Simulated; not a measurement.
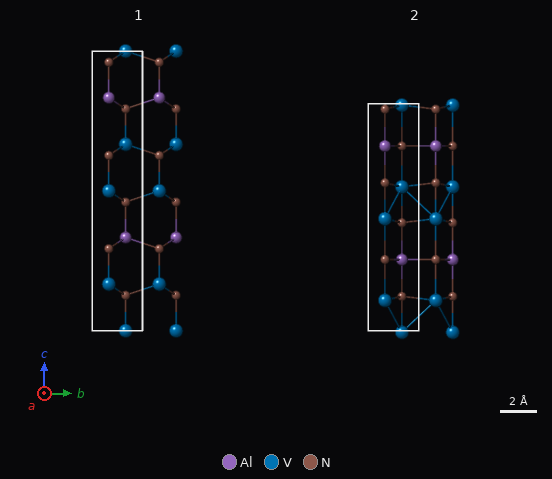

Two geometries of crystalline AlV2N3 (a generated structure, set up in P6_3mc) (coarse preliminary run), drawn at one scale. One is the start of a relaxation, the other its converged end. The picture is a ball-and-stick view of the cell of the calculation, repeated 1 × 2 × 1 with one cell outlined, seen along the a axis.

These are results of DFT PBE, scalar-relativistic, plane waves, PAW, not measurements. (plane-wave cutoff 420 eV; k-point mesh 6 × 6 × 1; occupations gaussian; smearing width 0.1 eV; collinear spin; cell and atoms relaxed; force threshold 0.04 eV/Å; at most 70 steps)

**Which of the two is the end point?**

Structure 2 is the relaxed one. Over 18 accepted moves (22 points after the start) the energy falls by 263 meV per atom. Largest force component: 1.3 eV/Å at the start, 0.012 eV/Å at the end. Pressure: −13.20 GPa at the start and 0.06 GPa at the end. The line search rejected the trial steps at points 3, 8 of the run. The SCF was repeated twice at an unchanged geometry on a basis and grid sized afresh for the cell, which shifted the energy by 1.5 meV per atom at most. The largest moves relative to the cell, 0.43 Å, are those of V atoms. Largest moves by element: V 0.43 Å, N 0.32 Å, Al 0.26 Å. The volume changes by −17.6 %, with a = b 3.293 → 3.317 Å (+0.7 %), c 15.806 → 12.835 Å (−18.8 %). Among the contacts that change: N–V 3.267 → 2.028 Å, Al–N 3.267 → 2.079 Å, N–V 3.267 → 2.306 Å, V–V 3.249 → 2.629 Å. New bonds form: Al–N (3.27 → 2.08 Å), N–V (3.27 → 2.03 Å), N–V (3.27 → 2.31 Å), V–V (3.25 → 2.63 Å). Among the angles between lasting bonds that change: N–V–N 108.4° → 83.2°, V–N–V 108.4° → 83.2°, N–Al–N 108.4° → 89.9°. The space group (tolerance 0.01 Å) goes from P6_3mc (No. 186) to P6_3/mmc (No. 194). The program noted that the starting moments weren't kept.

The PBE cell relaxation behind this (12 atoms in its input) needed 3.5 min on one thread of Intel Xeon 6975P-C (Granite Rapids), with a peak memory of 0.51 GiB. Command: `dft run input.yaml --threads 1 --pin off --max-ram 2560MiB --backend cpu --events-out ev --progress --plain --runs-dir out`. The host was shared, so the time is rough. The program was a development build.
